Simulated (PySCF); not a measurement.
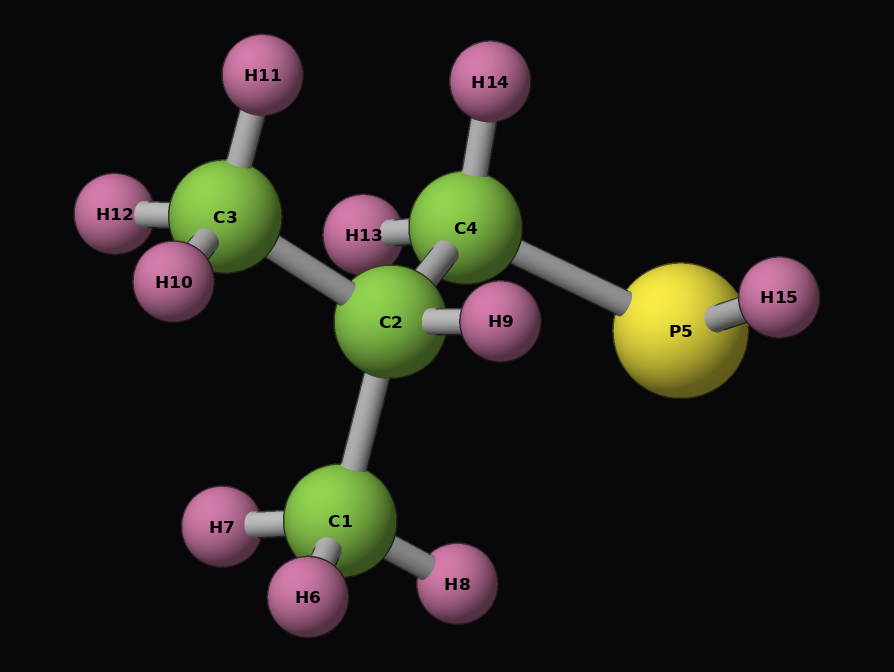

Charge −1, singlet. Computed geometry: GFN2-xTB optimisation. No frequency run is at hand to confirm it as a minimum. Level of theory: GIAO PBE0/pcSseg-1 NMR shielding, non-relativistic, gas phase (PySCF 2.14.0). Principal shieldings σ11 ≤ σ22 ≤ σ33, span Ω = σ33 − σ11, skew κ = 3(σiso − σ22)/Ω.

Give the shielding tensors of the C atoms.

```csv
atom,σ11,σ22,σ33,σiso,Ω,κ
C1,146.0,158.9,181.8,162.3,35.8,0.28
C2,116.0,154.2,161.5,143.9,45.6,−0.68
C3,142.5,146.0,186.8,158.4,44.3,0.84
C4,126.6,144.9,173.1,148.2,46.6,0.21
```

Shieldings and span in ppm.

The geometry is semi-empirical. Around P such bond lengths and angles can be off by a tenth of an ångström or more and by several degrees, and values that hang on the shape move with them.

Time and hardware: the PBE0/pcSseg-1 NMR shielding run behind this (15 atoms in its input) took 15 s on one thread of Arm Neoverse V1, with a peak memory of 0.7 GiB. The host was shared with other jobs.
